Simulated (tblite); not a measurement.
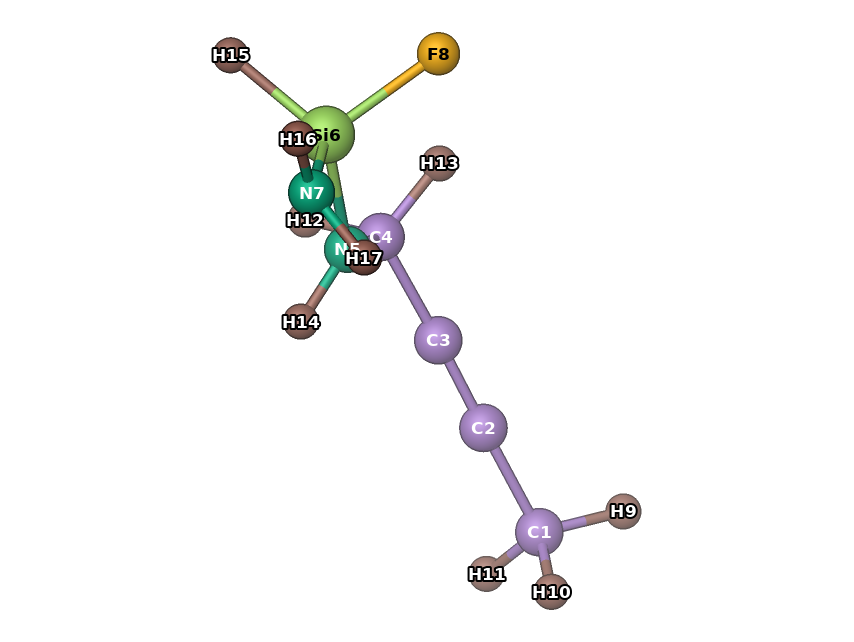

C4 lies behind N5. The molecule seen a little off the N5–C4 bond, N5 in front. Distant atoms are faded towards the background colour. The geometry was computed by an optimisation with GFN2-xTB. A GFN2-xTB frequency run at this geometry shows a minimum.

**What is the torsion angle Si6–N5–C4–C3? The sign is positive where the front bond must turn clockwise to cover the back bond.**

156°, antiperiplanar (anti).

Time and hardware: the GFN2-xTB harmonic vibrations run behind this (17 atoms in its input) needed 0.97 s on one thread of Arm Neoverse N1, with a peak memory of 0.18 GiB. The host was shared with other jobs.
